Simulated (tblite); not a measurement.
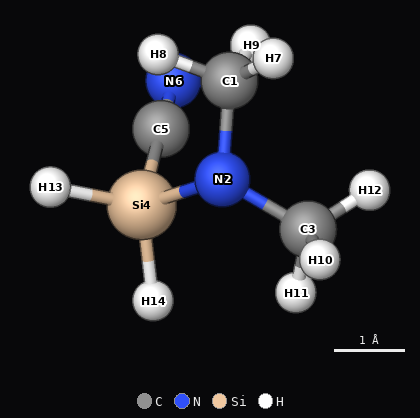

Figure 1. The input geometry (ball-and-stick view, seen at a tilt; atoms are numbered from 1 in the order of the input).

# Run report: C3H8N2Si, geometry relaxation (part 1 of 4)

C3H8N2Si, SMILES CN(C)[SiH2]C#N, computed with GFN2-xTB geometry optimisation, gas phase (tblite 0.8.0).

It belongs to a series of runs on one base structure; here: H on Si replaced by CN.

### The program's output
```
step      E/eV     max force
  0    -490.41691    2.416
  1    -490.54327    5.700
  2    -490.54867    3.232
  3    -490.69464    0.994
  4    -490.71721    0.425
  5    -490.75035    0.995
  6    -490.77358    0.759
  7    -490.78980    0.366
  8    -490.80656    0.455
  9    -490.82502    0.802
 10    -490.84254    0.698
 11    -490.85594    0.338
 12    -490.86545    0.298
 13    -490.87338    0.390
 14    -490.87941    0.325
 15    -490.88411    0.193
 16    -490.88750    0.132
 17    -490.88996    0.155
 18    -490.89234    0.169
 19    -490.89513    0.141
 20    -490.89833    0.145
 21    -490.90143    0.120
 22    -490.90424    0.126
 23    -490.90734    0.158
 24    -490.91145    0.201
 25    -490.91619    0.234
 26    -490.92031    0.222
 27    -490.92341    0.155
 28    -490.92604    0.145
 29    -490.92935    0.166
 30    -490.93405    0.219
 31    -490.93942    0.398
 32    -490.94390    0.148
 33    -490.94610    0.565
 34    -490.94851    0.095
 35    -490.94969    0.196
 36    -490.95098    0.235
 37    -490.95171    0.202
 38    -490.95244    0.087
 39    -490.95315    0.070
 40    -490.95375    0.108
 41    -490.95428    0.124
 42    -490.95471    0.101
 43    -490.95515    0.060
 44    -490.95554    0.043
 45    -490.95589    0.051
 46    -490.95632    0.058
 47    -490.95698    0.070
 48    -490.95794    0.074
 49    -490.95893    0.067
 50    -490.95959    0.067
 51    -490.95996    0.049
 52    -490.96032    0.046
 53    -490.96080    0.084
 54    -490.96137    0.095
 55    -490.96189    0.098
 56    -490.96236    0.060
 57    -490.96282    0.062
 58    -490.96329    0.077
 59    -490.96359    0.057
 60    -490.96370    0.034
 61    -490.96382    0.032
 62    -490.96402    0.072
 63    -490.96431    0.102
 64    -490.96463    0.095
 65    -490.96488    0.056
 66    -490.96507    0.028
 67    -490.96524    0.057
 68    -490.96538    0.067
 69    -490.96547    0.048
 70    -490.96553    0.019
 71    -490.96561    0.020
 72    -490.96568    0.039
 73    -490.96574    0.038
 74    -490.96579    0.025
 75    -490.96583    0.016
 76    -490.96591    0.028
 77    -490.96600    0.041
 78    -490.96609    0.038
 79    -490.96616    0.033
 80    -490.96624    0.034
 81    -490.96637    0.058
 82    -490.96654    0.073
 83    -490.96669    0.057
 84    -490.96679    0.024
 85    -490.96688    0.022
 86    -490.96701    0.050
 87    -490.96720    0.068
 88    -490.96739    0.053
 89    -490.96751    0.028
 90    -490.96760    0.029
 91    -490.96773    0.044
 92    -490.96800    0.088
 93    -490.96846    0.124
 94    -490.96899    0.116
 95    -490.96939    0.076
 96    -490.96964    0.053
 97    -490.96985    0.070
 98    -490.97008    0.053
 99    -490.97039    0.135
100    -490.97064    0.099
101    -490.97090    0.035
102    -490.97099    0.029
103    -490.97109    0.047
104    -490.97113    0.030
105    -490.97117    0.016
106    -490.97120    0.011
107    -490.97122    0.010
108    -490.97123    0.010
109    -490.97125    0.011
110    -490.97127    0.012
111    -490.97129    0.011
112    -490.97132    0.013
113    -490.97135    0.019
114    -490.97139    0.023
115    -490.97145    0.030
116    -490.97152    0.020
117    -490.97158    0.023
118    -490.97164    0.020
119    -490.97168    0.018
120    -490.97172    0.013
121    -490.97174    0.010
122    -490.97176    0.014
123    -490.97178    0.020
124    -490.97183    0.023
125    -490.97191    0.031
126    -490.97202    0.031
127    -490.97211    0.019
128    -490.97215    0.017
129    -490.97216    0.013
130    -490.97216    0.008
```

### Trajectory as extended XYZ (Å, eV, eV/Å), 57 of the 131 frames kept, from step=0 to step=130
```
14
Properties=species:S:1:pos:R:3:forces:R:3 step=0 energy=-490.41691
C    -0.5693    1.2802   -0.3647   -0.6890   1.3870  -1.3120
N    -0.6189   -0.1421   -0.3624    2.3310  -0.6050   0.0100
C    -1.3050   -0.7479    0.7304   -1.6130  -1.6760  -0.4960
Si    1.0378   -0.7590   -0.6334   -1.8710  -0.7200  -1.0350
C     2.2426    0.1803    0.3385    1.7470   1.1540   1.2060
N     3.0094    0.7800    0.9582   -0.6490  -0.4210  -0.4440
H    -1.5826    1.7514   -0.3039    0.6510  -0.4730   0.2530
H    -0.1739    1.5842   -1.3623   -0.1910  -0.0380   0.5100
H     0.1121    1.7060    0.3710   -0.2410   0.1880   0.3340
H    -2.3310   -1.0405    0.3239    0.6670   0.5100   0.7590
H    -0.8219   -1.7295    0.9276   -0.3940   0.6820   0.4050
H    -1.4202   -0.1471    1.6352    0.1890  -0.0880  -0.1640
H     1.2724   -0.5615   -2.0572    0.0980   0.1010  -0.0730
H     1.1478   -2.1549   -0.2231   -0.0350   0.0000   0.0460
14
Properties=species:S:1:pos:R:3:forces:R:3 step=2 energy=-490.54867
C    -0.5870    1.3194   -0.4032    0.8700  -1.0560   0.8710
N    -0.5487   -0.1582   -0.3564   -1.4500   0.8230   1.0870
C    -1.3519   -0.7960    0.7136    1.3790   1.2320   0.0850
Si    0.9862   -0.7801   -0.6634    1.3580  -0.4320  -0.1410
C     2.2553    0.1823    0.3411    2.2450   1.5770   1.6260
N     3.0281    0.7978    0.9763   -2.1670  -1.6660  -1.7250
H    -1.5642    1.7359   -0.2951   -0.6200  -0.0260   0.1460
H    -0.1794    1.5851   -1.3491    0.2150   0.4300  -0.7590
H     0.1010    1.7124    0.3801   -0.5900   0.0950  -0.2930
H    -2.3136   -1.0240    0.3475   -1.2130  -0.0680  -0.3380
H    -0.8353   -1.7093    0.9429   -0.1140  -0.4130   0.4320
H    -1.4136   -0.1525    1.6262    0.0570  -0.4640  -0.6710
H     1.2761   -0.5577   -2.0613    0.1120   0.0910  -0.3390
H     1.1463   -2.1555   -0.2215   -0.0810  -0.1240   0.0190
14
Properties=species:S:1:pos:R:3:forces:R:3 step=5 energy=-490.75035
C    -0.5740    1.3022   -0.3937   -0.0240   0.0330  -0.0300
N    -0.5442   -0.1457   -0.3238    0.2260  -0.0740  -0.0040
C    -1.3366   -0.7790    0.7057   -0.0110  -0.0950  -0.0070
Si    1.0151   -0.7861   -0.6677    0.3200  -0.0070  -0.0380
C     2.2775    0.1842    0.3428   -0.4730  -0.6020  -0.6350
N     3.0128    0.7902    0.9679    0.5200   0.4820   0.4930
H    -1.5737    1.7213   -0.2866   -0.0800  -0.2330   0.0180
H    -0.1770    1.6009   -1.3658   -0.0710   0.0520   0.0580
H     0.0754    1.7259    0.3783   -0.1160   0.2460   0.0670
H    -2.3418   -1.0137    0.3484   -0.0790   0.1730  -0.0570
H    -0.8502   -1.7162    0.9681   -0.2080  -0.0550   0.1410
H    -1.4090   -0.1677    1.6034   -0.0170   0.1010   0.0920
H     1.2833   -0.5514   -2.0800    0.0640   0.0470  -0.0860
H     1.1417   -2.1652   -0.2193   -0.0530  -0.0650  -0.0120
14
Properties=species:S:1:pos:R:3:forces:R:3 step=7 energy=-490.78980
C    -0.5717    1.3012   -0.3975   -0.0340  -0.0260   0.1160
N    -0.5037   -0.1466   -0.2984   -0.0160  -0.1120  -0.1730
C    -1.3401   -0.7838    0.6951    0.0460   0.0540   0.1750
Si    1.0406   -0.7969   -0.6822    0.1710  -0.0180  -0.0170
C     2.2998    0.1713    0.3286    0.0470  -0.1580  -0.1870
N     3.0099    0.7969    0.9742    0.0450   0.0650   0.0640
H    -1.5813    1.6891   -0.2770   -0.1460  -0.2280  -0.1040
H    -0.1817    1.6166   -1.3708   -0.1140  -0.0640   0.1810
H     0.0450    1.7551    0.3838    0.0270   0.1900   0.0190
H    -2.3618   -0.9889    0.3515    0.1800   0.1550  -0.2070
H    -0.8796   -1.7207    1.0007   -0.1560  -0.1080  -0.1020
H    -1.4050   -0.1737    1.5899   -0.0810   0.2510   0.2540
H     1.2946   -0.5424   -2.1018    0.0530  -0.0080   0.0540
H     1.1343   -2.1779   -0.2183   -0.0200   0.0070  -0.0740
14
Properties=species:S:1:pos:R:3:forces:R:3 step=9 energy=-490.82502
C    -0.5727    1.2961   -0.3898   -0.0520  -0.0980   0.1460
N    -0.4703   -0.1554   -0.2881   -0.1190   0.0350   0.0820
C    -1.3382   -0.7806    0.7002    0.0880   0.2030   0.1430
Si    1.0754   -0.8068   -0.6949   -0.2610  -0.0480  -0.0060
C     2.3303    0.1529    0.3069    0.5770   0.3900   0.3970
N     3.0043    0.8021    0.9785   -0.3630  -0.3700  -0.3930
H    -1.6000    1.6414   -0.2773   -0.0900  -0.2030  -0.1050
H    -0.1950    1.6254   -1.3613   -0.0720  -0.0960   0.1210
H     0.0197    1.7955    0.3897   -0.0190  -0.0440  -0.0480
H    -2.3639   -0.9539    0.3369    0.3280   0.1560  -0.1680
H    -0.9183   -1.7337    1.0209   -0.0870  -0.0030  -0.1810
H    -1.4078   -0.1594    1.5970   -0.0200   0.0930   0.0280
H     1.3093   -0.5352   -2.1172    0.0600  -0.0390   0.0900
H     1.1264   -2.1890   -0.2236    0.0310   0.0250  -0.1060
14
Properties=species:S:1:pos:R:3:forces:R:3 step=12 energy=-490.86545
C    -0.5827    1.2828   -0.3697   -0.0770   0.0240  -0.0740
N    -0.4481   -0.1598   -0.2697    0.1130   0.1260   0.2450
C    -1.3266   -0.7600    0.7195   -0.0030   0.0080  -0.0720
Si    1.0881   -0.8145   -0.7011   -0.0920   0.0790   0.1090
C     2.3742    0.1362    0.2869   -0.1320  -0.1240  -0.0940
N     3.0032    0.8014    0.9753    0.1730   0.0730   0.0550
H    -1.6301    1.5708   -0.2894   -0.0490  -0.0460   0.0260
H    -0.2167    1.6205   -1.3375    0.0200  -0.0630  -0.0830
H    -0.0072    1.8282    0.3930   -0.1310  -0.1920   0.0400
H    -2.3294   -0.8990    0.3010   -0.0030   0.1360  -0.0370
H    -0.9654   -1.7444    1.0182    0.0540   0.1220  -0.0410
H    -1.4122   -0.1314    1.6132    0.0810  -0.0760  -0.0640
H     1.3300   -0.5334   -2.1195    0.0110  -0.0360   0.0670
H     1.1224   -2.1979   -0.2425    0.0350  -0.0310  -0.0780
14
Properties=species:S:1:pos:R:3:forces:R:3 step=14 energy=-490.87941
C    -0.5924    1.2787   -0.3670   -0.0450   0.0600  -0.0680
N    -0.4258   -0.1516   -0.2388    0.1000   0.0120   0.0020
C    -1.3225   -0.7501    0.7211   -0.0490  -0.0310  -0.0270
Si    1.0872   -0.8154   -0.6987    0.2050   0.0240   0.0730
C     2.3947    0.1265    0.2784   -0.2530  -0.1610  -0.1240
N     3.0085    0.8007    0.9716    0.2230   0.0870   0.0700
H    -1.6476    1.5336   -0.2915   -0.0640   0.0400   0.0000
H    -0.2250    1.6153   -1.3346    0.0040  -0.0550  -0.0710
H    -0.0331    1.8302    0.3978   -0.0970  -0.0380   0.0860
H    -2.3168   -0.8620    0.2835   -0.1310   0.0820  -0.0440
H    -0.9844   -1.7398    1.0175    0.0970   0.0240  -0.0280
H    -1.4072   -0.1269    1.6126    0.0260  -0.0080   0.1110
H     1.3410   -0.5345   -2.1174   -0.0300  -0.0310   0.0860
H     1.1227   -2.2050   -0.2568    0.0130  -0.0050  -0.0640
14
Properties=species:S:1:pos:R:3:forces:R:3 step=16 energy=-490.88750
C    -0.6010    1.2790   -0.3691    0.0100  -0.0120   0.0060
N    -0.4077   -0.1449   -0.2189   -0.0300  -0.0600  -0.1050
C    -1.3229   -0.7443    0.7203   -0.0140   0.0220   0.0240
Si    1.0955   -0.8150   -0.6925    0.0870  -0.0530   0.0040
C     2.4008    0.1201    0.2759   -0.0230   0.0370   0.0810
N     3.0180    0.7977    0.9654    0.1240  -0.0240  -0.0400
H    -1.6617    1.5149   -0.2932   -0.0180   0.0470  -0.0550
H    -0.2292    1.6082   -1.3382   -0.0210  -0.0140  -0.0090
H    -0.0554    1.8273    0.4057   -0.0750   0.1000   0.0400
H    -2.3165   -0.8347    0.2707   -0.0460   0.0400   0.0080
H    -0.9883   -1.7349    1.0139    0.0380  -0.0280  -0.0470
H    -1.4022   -0.1266    1.6178   -0.0220  -0.0250   0.0940
H     1.3455   -0.5376   -2.1101   -0.0200  -0.0110   0.0310
H     1.1244   -2.2096   -0.2698    0.0110  -0.0170  -0.0320
14
Properties=species:S:1:pos:R:3:forces:R:3 step=19 energy=-490.89513
C    -0.6072    1.2783   -0.3708   -0.0100  -0.0140   0.0040
N    -0.4067   -0.1463   -0.2212   -0.0780   0.0300   0.0170
C    -1.3242   -0.7386    0.7228    0.0240  -0.0240  -0.0130
Si    1.1045   -0.8177   -0.6829   -0.1340   0.0320   0.0290
C     2.3979    0.1221    0.2881    0.0950   0.0360   0.0760
N     3.0458    0.7925    0.9556    0.0930  -0.0080  -0.0130
H    -1.6712    1.5144   -0.3042    0.0420  -0.0220  -0.0670
H    -0.2332    1.5995   -1.3418    0.0120   0.0540   0.0380
H    -0.0780    1.8323    0.4148   -0.0600   0.0550  -0.0650
H    -2.3193   -0.8142    0.2657    0.0450   0.0010   0.1110
H    -0.9812   -1.7327    0.9991   -0.0830  -0.0130  -0.0190
H    -1.4009   -0.1320    1.6339    0.0180  -0.0750  -0.0690
H     1.3440   -0.5427   -2.0981    0.0180   0.0180  -0.0480
H     1.1291   -2.2154   -0.2832    0.0160  -0.0680   0.0190
14
Properties=species:S:1:pos:R:3:forces:R:3 step=21 energy=-490.90143
C    -0.6139    1.2761   -0.3716   -0.0470   0.0550  -0.0310
N    -0.4066   -0.1462   -0.2197   -0.0040   0.0830   0.0680
C    -1.3237   -0.7350    0.7244    0.0000  -0.0510  -0.0170
Si    1.1070   -0.8202   -0.6738   -0.0440   0.0920   0.0630
C     2.4065    0.1234    0.3026    0.0150  -0.0690  -0.0470
N     3.0826    0.7885    0.9468    0.0610  -0.0130   0.0000
H    -1.6796    1.5048   -0.3207   -0.0180  -0.0430  -0.0630
H    -0.2378    1.5978   -1.3408    0.0610   0.0680   0.0310
H    -0.1101    1.8487    0.4189   -0.0070  -0.0290  -0.0870
H    -2.3195   -0.7889    0.2692   -0.0060  -0.0530   0.0960
H    -0.9878   -1.7339    0.9868   -0.1030  -0.0590  -0.0080
H    -1.3982   -0.1425    1.6440    0.0660  -0.0260  -0.0510
H     1.3465   -0.5447   -2.0928    0.0180   0.0190   0.0220
H     1.1339   -2.2283   -0.2952    0.0090   0.0270   0.0260
14
Properties=species:S:1:pos:R:3:forces:R:3 step=23 energy=-490.90734
C    -0.6238    1.2769   -0.3740   -0.0420   0.0470  -0.0420
N    -0.4010   -0.1402   -0.2084    0.0410   0.0160   0.0140
C    -1.3230   -0.7340    0.7248   -0.0240  -0.0210   0.0230
Si    1.1086   -0.8180   -0.6632    0.0840   0.0390   0.0210
C     2.4227    0.1192    0.3118   -0.0190  -0.0800  -0.0840
N     3.1187    0.7824    0.9371    0.0080  -0.0600  -0.0280
H    -1.6921    1.4854   -0.3405   -0.0960  -0.0050  -0.0690
H    -0.2388    1.6025   -1.3374    0.0720   0.0430  -0.0050
H    -0.1449    1.8658    0.4171    0.0360  -0.0230  -0.0180
H    -2.3203   -0.7639    0.2774   -0.0750  -0.0770   0.0160
H    -1.0070   -1.7405    0.9776   -0.0500  -0.0840  -0.0350
H    -1.3902   -0.1534    1.6488    0.0700   0.0310   0.0660
H     1.3524   -0.5442   -2.0877    0.0020   0.0190   0.1150
H     1.1380   -2.2384   -0.3056   -0.0060   0.1560   0.0250
14
Properties=species:S:1:pos:R:3:forces:R:3 step=26 energy=-490.92031
C    -0.6503    1.2849   -0.3866    0.0290  -0.0670  -0.0100
N    -0.3986   -0.1261   -0.1913   -0.0250  -0.1040  -0.0500
C    -1.3252   -0.7364    0.7304   -0.0300   0.0500   0.0480
Si    1.1139   -0.8029   -0.6338    0.0120  -0.0320  -0.0640
C     2.4513    0.1052    0.3256    0.1670   0.0900   0.0330
N     3.1965    0.7550    0.9093   -0.1240  -0.1620  -0.0880
H    -1.7264    1.4591   -0.3974   -0.0150   0.0480  -0.0570
H    -0.2257    1.6181   -1.3316   -0.0040  -0.0500  -0.0380
H    -0.2046    1.8915    0.4079   -0.0410   0.0120   0.0880
H    -2.3325   -0.7363    0.3042   -0.0450   0.0090  -0.0450
H    -1.0462   -1.7652    0.9448    0.0630   0.0450  -0.0400
H    -1.3617   -0.1768    1.6698    0.0230  -0.0390   0.0930
H     1.3616   -0.5396   -2.0558    0.0180   0.0750   0.0320
H     1.1474   -2.2311   -0.3176   -0.0290   0.1250   0.0970
14
Properties=species:S:1:pos:R:3:forces:R:3 step=28 energy=-490.92604
C    -0.6575    1.2860   -0.3941    0.0160  -0.0360   0.0170
N    -0.4093   -0.1275   -0.1968   -0.0590  -0.0040  -0.0080
C    -1.3291   -0.7373    0.7351   -0.0080   0.0080  -0.0160
Si    1.1131   -0.7947   -0.6235   -0.0740   0.0360  -0.0290
C     2.4570    0.1029    0.3299    0.0890   0.0110  -0.0370
N     3.2241    0.7378    0.8984   -0.0050  -0.0410   0.0230
H    -1.7350    1.4666   -0.4238    0.0730   0.0050  -0.0320
H    -0.2168    1.6197   -1.3331   -0.0220  -0.0730   0.0000
H    -0.2202    1.8942    0.4082   -0.0910  -0.0480   0.0250
H    -2.3421   -0.7382    0.3166    0.0230   0.0690   0.0110
H    -1.0476   -1.7711    0.9255    0.0460   0.0700   0.0110
H    -1.3493   -0.1900    1.6850    0.0030  -0.0740  -0.0080
H     1.3621   -0.5331   -2.0384    0.0380   0.1050  -0.0930
H     1.1500   -2.2157   -0.3112   -0.0300  -0.0270   0.1350
```

Run time: the GFN2-xTB geometry optimisation behind this (14 atoms in its input) needed 0.72 s on one thread of Arm Neoverse V1, with a peak memory of 0.18 GiB. The host was shared with other jobs.
